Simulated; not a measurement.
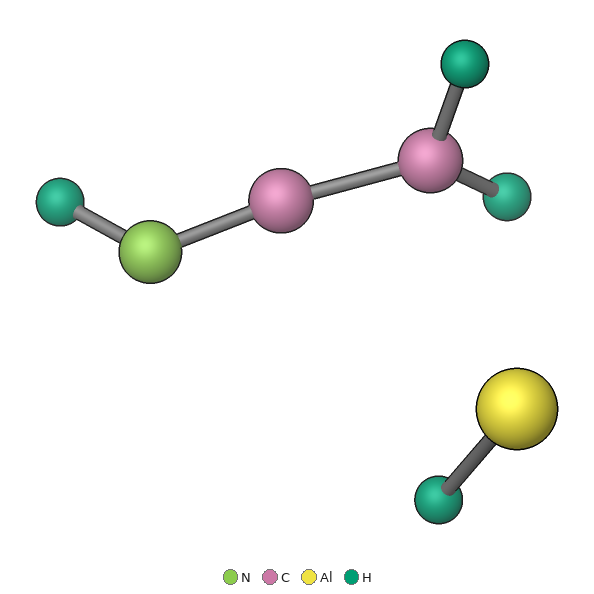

The geometry was computed by an optimisation with PBE0-D4/def2-TZVP. No frequency run is at hand to confirm it as a minimum. Properties computed with RKS PBE0-D4/def2-TZVPP.

> Give the dispersion correction at this level.

−14.6 kJ/mol.

> Estimate the LUMO energy (Kohn–Sham orbital).

−1.32 eV.

> Give the HOMO energy (Kohn–Sham orbital) at this level.

−5.02 eV.

The PBE0-D4/def2-TZVPP run behind this (8 atoms in its input) took 3 s of wall time on 2 threads of Arm Neoverse V1. The host was shared, and the program was a development build.
